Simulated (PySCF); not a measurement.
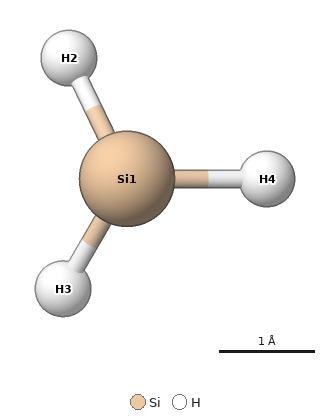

Fig. 1: The input geometry (ball-and-stick view, seen at a tilt; atoms are numbered from 1 in the order of the input).

## SiH₃: geometry relaxation

System: SiH₃, multiplicity 2.
Method: PBE0/def2-TZVP, UKS, dispersion D4 (PySCF 2.14.0).

Figures and captions count atoms from 1; the log counts them from 0 in places.

Output
```
#|     Arguments passed to driver run_optimizer():      |#
customengine              <pyscf.geomopt.geometric_solver.PySCFEngine object>
maxiter                   80
----------------------------------------------------------
Custom engine selected.
Bonds will be generated from interatomic distances less than 1.20 times sum of covalent radii
12 internal coordinates being used (instead of 12 Cartesians)
Internal coordinate system (atoms numbered from 1):
Distance 1-2
Distance 1-3
Distance 1-4
Angle 2-1-3
Angle 2-1-4
Angle 3-1-4
Translation-X 1-4
Translation-Y 1-4
Translation-Z 1-4
Rotation-A 1-4
Rotation-B 1-4
Rotation-C 1-4
<class 'geometric.internal.Distance'> : 3
<class 'geometric.internal.Angle'> : 3
<class 'geometric.internal.TranslationX'> : 1
<class 'geometric.internal.TranslationY'> : 1
<class 'geometric.internal.TranslationZ'> : 1
<class 'geometric.internal.RotationA'> : 1
<class 'geometric.internal.RotationB'> : 1
<class 'geometric.internal.RotationC'> : 1
> ===== Optimization Info: ====
> Job type: Energy minimization
> Maximum number of optimization cycles: 80
> Initial / maximum trust radius (Angstrom): 0.100 / 0.300
> Convergence Criteria:
> Will converge when all 5 criteria are reached:
>  |Delta-E| < 1.00e-06
>  RMS-Grad  < 3.00e-04
>  Max-Grad  < 4.50e-04
>  RMS-Disp  < 1.20e-03
>  Max-Disp  < 1.80e-03
> === End Optimization Info ===

Geometry optimization cycle 1
Cartesian coordinates (Angstrom)
 Atom        New coordinates             dX        dY        dZ
  Si  -0.640344   0.768119  -0.468429    0.000000 -0.000000  0.000000
   H   0.187897   1.600223  -1.399550    0.000000  0.000000  0.000000
   H  -1.258093   1.601666   0.552869    0.000000  0.000000  0.000000
   H  -1.679823   0.022935  -1.271059    0.000000  0.000000  0.000000

WARN: Mole.unit (angstrom) is changed to Bohr

WARN: HOMO -0.175708189158081 >= LUMO -0.175708189158083

converged SCF energy = -291.10914815731  <S^2> = 0.75287908  2S+1 = 2.002877
--------------- DFUKS_Scanner gradients ---------------
         x                y                z
0 Si    -0.0009321250     0.0065419797     0.0168321278
1 H     0.0009538461     0.0022098515    -0.0032180010
2 H     0.0048249272    -0.0059289541    -0.0084336550
3 H    -0.0048466737    -0.0028228338    -0.0051805711
----------------------------------------------
cycle 1: E = -291.109148157  dE = -291.109  norm(grad) = 0.0230433
Step    0 : Gradient = 1.152e-02/1.808e-02 (rms/max) Energy = -291.1091481573
Hessian Eigenvalues: 5.00000e-02 5.00000e-02 5.00000e-02 ... 1.64312e-01 1.69304e-01 1.89628e-01

Geometry optimization cycle 2
Cartesian coordinates (Angstrom)
 Atom        New coordinates             dX        dY        dZ
  Si  -0.648457   0.773500  -0.493381   -0.008113  0.005381 -0.024952
   H   0.195648   1.593145  -1.402233    0.007751 -0.007078 -0.002683
   H  -1.265964   1.604927   0.574408   -0.007871  0.003261  0.021539
   H  -1.671588   0.021369  -1.264958    0.008235 -0.001566  0.006101
converged SCF energy = -291.109779578054  <S^2> = 0.75300504  2S+1 = 2.0030028
--------------- DFUKS_Scanner gradients ---------------
         x                y                z
0 Si    -0.0003503900    -0.0001420453     0.0003187667
1 H     0.0000102510    -0.0001481296    -0.0004890708
2 H    -0.0000402521     0.0002734272     0.0005952348
3 H     0.0003802549     0.0000168016    -0.0004249601
----------------------------------------------
cycle 2: E = -291.109779578  dE = -0.000631421  norm(grad) = 0.00112337
Step    1 : Displace = 1.923e-02/2.679e-02 (rms/max) Trust = 1.000e-01 (=) Grad = 5.617e-04/6.563e-04 (rms/max) E (change) = -291.1097795781 (-6.314e-04) Quality = 0.977
Hessian Eigenvalues: 5.00000e-02 5.00000e-02 5.00000e-02 ... 1.67620e-01 1.69282e-01 2.02927e-01

Geometry optimization cycle 3
Cartesian coordinates (Angstrom)
 Atom        New coordinates             dX        dY        dZ
  Si  -0.646803   0.772371  -0.494793    0.001654 -0.001129 -0.001412
   H   0.196531   1.595480  -1.399899    0.000883  0.002335  0.002334
   H  -1.265969   1.603560   0.570400   -0.000004 -0.001367 -0.004008
   H  -1.674115   0.021527  -1.261871   -0.002527  0.000159  0.003087
converged SCF energy = -291.109788795865  <S^2> = 0.7529968  2S+1 = 2.0029946
--------------- DFUKS_Scanner gradients ---------------
         x                y                z
0 Si    -0.0001121687     0.0000017236     0.0001411501
1 H    -0.0001030572    -0.0001180957    -0.0001109085
2 H     0.0000287540     0.0000450752     0.0001066214
3 H     0.0001863382     0.0000713480    -0.0001369063
----------------------------------------------
cycle 3: E = -291.109788796  dE = -9.21781e-06  norm(grad) = 0.000377039
Step    2 : Displace = 3.590e-03/4.216e-03 (rms/max) Trust = 1.414e-01 (+) Grad = 1.885e-04/2.420e-04 (rms/max) E (change) = -291.1097887959 (-9.218e-06) Quality = 1.324
Hessian Eigenvalues: 5.00000e-02 5.00000e-02 5.00000e-02 ... 1.64834e-01 1.72788e-01 2.05311e-01

Geometry optimization cycle 4
Cartesian coordinates (Angstrom)
 Atom        New coordinates             dX        dY        dZ
  Si  -0.646313   0.772197  -0.496095    0.000490 -0.000174 -0.001301
   H   0.198052   1.597132  -1.398826    0.001522  0.001652  0.001073
   H  -1.266078   1.602786   0.568828   -0.000110 -0.000774 -0.001572
   H  -1.676008   0.020820  -1.260068   -0.001893 -0.000708  0.001803
converged SCF energy = -291.109790243371  <S^2> = 0.752998  2S+1 = 2.0029958
--------------- DFUKS_Scanner gradients ---------------
         x                y                z
0 Si    -0.0000103715     0.0000296353     0.0000320560
1 H     0.0000139913     0.0000063549    -0.0000066695
2 H     0.0000133051    -0.0000168667    -0.0000143860
3 H    -0.0000170595    -0.0000190733    -0.0000110502
----------------------------------------------
cycle 4: E = -291.109790243  dE = -1.44751e-06  norm(grad) = 6.11508e-05
Step    3 : Displace = 2.155e-03/2.722e-03 (rms/max) Trust = 2.000e-01 (+) Grad = 3.058e-05/4.487e-05 (rms/max) E (change) = -291.1097902434 (-1.448e-06) Quality = 0.978
Hessian Eigenvalues: 4.99999e-02 5.00000e-02 5.00000e-02 ... 1.66224e-01 1.76339e-01 2.05713e-01

Geometry optimization cycle 5
Cartesian coordinates (Angstrom)
 Atom        New coordinates             dX        dY        dZ
  Si  -0.646241   0.772102  -0.496070    0.000072 -0.000096  0.000025
   H   0.197956   1.597098  -1.398829   -0.000096 -0.000035 -0.000003
   H  -1.266109   1.602809   0.568801   -0.000031  0.000022 -0.000027
   H  -1.675948   0.020926  -1.260061    0.000060  0.000106  0.000007
converged SCF energy = -291.109790250183  <S^2> = 0.75299729  2S+1 = 2.002995
--------------- DFUKS_Scanner gradients ---------------
         x                y                z
0 Si    -0.0000016571     0.0000005922     0.0000009621
1 H    -0.0000015997    -0.0000008228     0.0000008531
2 H     0.0000011450    -0.0000019307    -0.0000032904
3 H     0.0000019773     0.0000022112     0.0000014254
----------------------------------------------
cycle 5: E = -291.10979025  dE = -6.81143e-09  norm(grad) = 5.88916e-06
```

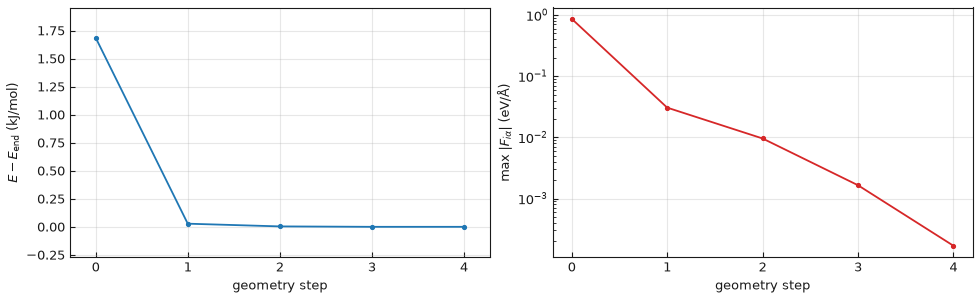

Fig. 2: Progress of the relaxation, step by step (steps are counted from 0).

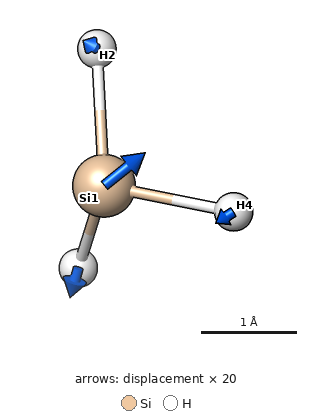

Fig. 3: The starting structure with the displacements as blue arrows, magnified 20 times (ball-and-stick view, seen at a tilt). The two geometries are laid on each other by the best rigid fit. After 4 geometry steps the energy has fallen by 1.69 kJ/mol. Largest force component: 0.87 eV/Å at the start, 0.00017 eV/Å at the end. Si1 moves most after the best rigid fit: 0.029 Å. By element the largest moves are Si 0.029 Å, H 0.018 Å. Among the contacts that change: Si1–H3 1.456 → 1.486 Å, Si1–H4 1.510 → 1.486 Å, Si1–H2 1.498 → 1.486 Å. Among the angles that change: H2–Si1–H4 108.9° → 111.2°. (Atoms are counted from 1 in the order of the input.)

```
Step    4 : Displace = 1.030e-04/1.221e-04 (rms/max) Trust = 2.828e-01 (+) Grad = 2.945e-06/3.983e-06 (rms/max) E (change) = -291.1097902502 (-6.811e-09) Quality = 0.919
Hessian Eigenvalues: 4.99999e-02 5.00000e-02 5.00000e-02 ... 1.66224e-01 1.76339e-01 2.05713e-01
Converged! =D

converged: True
Si         -0.64624124        0.77210164       -0.49606962
H           0.19795624        1.59709763       -1.39882878
H          -1.26610887        1.60280864        0.56880105
H          -1.67594809        0.02092557       -1.26006132

WARN: HOMO -0.173254024542969 >= LUMO -0.173254024542967

converged SCF energy = -291.109790250224  <S^2> = 0.75299706  2S+1 = 2.0029948
Final energy -291.1097902502239
```

Trajectory as extended XYZ (Å, eV, eV/Å), 5 frames, from step=0 to step=4
```
4
Properties=species:S:1:pos:R:3:forces:R:3 step=0 energy=-7921.48347
Si   -0.6403    0.7681   -0.4684    0.0479  -0.3364  -0.8655
H     0.1879    1.6002   -1.3996   -0.0490  -0.1136   0.1655
H    -1.2581    1.6017    0.5529   -0.2481   0.3049   0.4337
H    -1.6798    0.0229   -1.2711    0.2492   0.1452   0.2664
4
Properties=species:S:1:pos:R:3:forces:R:3 step=1 energy=-7921.50065
Si   -0.6485    0.7735   -0.4934    0.0180   0.0073  -0.0164
H     0.1956    1.5931   -1.4022   -0.0005   0.0076   0.0251
H    -1.2660    1.6049    0.5744    0.0021  -0.0141  -0.0306
H    -1.6716    0.0214   -1.2650   -0.0196  -0.0009   0.0219
4
Properties=species:S:1:pos:R:3:forces:R:3 step=2 energy=-7921.50090
Si   -0.6468    0.7724   -0.4948    0.0058  -0.0001  -0.0073
H     0.1965    1.5955   -1.3999    0.0053   0.0061   0.0057
H    -1.2660    1.6036    0.5704   -0.0015  -0.0023  -0.0055
H    -1.6741    0.0215   -1.2619   -0.0096  -0.0037   0.0070
4
Properties=species:S:1:pos:R:3:forces:R:3 step=3 energy=-7921.50094
Si   -0.6463    0.7722   -0.4961    0.0005  -0.0015  -0.0016
H     0.1981    1.5971   -1.3988   -0.0007  -0.0003   0.0003
H    -1.2661    1.6028    0.5688   -0.0007   0.0009   0.0007
H    -1.6760    0.0208   -1.2601    0.0009   0.0010   0.0006
4
Properties=species:S:1:pos:R:3:forces:R:3 step=4 energy=-7921.50094
Si   -0.6462    0.7721   -0.4961    0.0001   0.0000   0.0000
H     0.1980    1.5971   -1.3988    0.0001   0.0000   0.0000
H    -1.2661    1.6028    0.5688   -0.0001   0.0001   0.0002
H    -1.6759    0.0209   -1.2601   -0.0001  -0.0001  -0.0001
```

This output came from the following input.

Input file (run.py)
```python
from pyscf import gto, dft
from pyscf.geomopt.geometric_solver import kernel as optimise

system = gto.Mole()
system.atom = [
    ('Si', (-0.640344, 0.768119, -0.468429)),
    ('H', (0.187897, 1.600223, -1.399550)),
    ('H', (-1.258093, 1.601666, 0.552869)),
    ('H', (-1.679823, 0.022935, -1.271059)),
]
system.max_memory = 1860
system.verbose = 3
system.basis = 'def2-tzvp'
system.spin = 1
system.charge = 0
system.build()

myscf = dft.UKS(system, xc='pbe0')
myscf = myscf.density_fit(auxbasis='def2-universal-jkfit')
myscf.disp = 'd4'
myscf.grids.level = 4
myscf.conv_tol = 1e-09
myscf.max_cycle = 100
converged, mol_eq = optimise(myscf, maxsteps=80)
print('converged:', converged)
print(mol_eq.tostring())

myscf.reset(mol_eq)
system = mol_eq
myscf.kernel()
e_final = myscf.e_tot
print('Final energy', e_final)
```

Launched with:
```bash
OMP_NUM_THREADS=1 python run.py
```

Results in brief

```csv
quantity,value
outcome,converged
total energy,−291.109790 hartree
dispersion energy,−0.001030 hartree
basis functions,55
⟨S²⟩,0.753
dipole moment,0.03 D
hardware,"1 thread of Arm Neoverse V2, 112 GiB of memory available, shared host"
wall time,21 s
peak memory,0.58 GiB
```
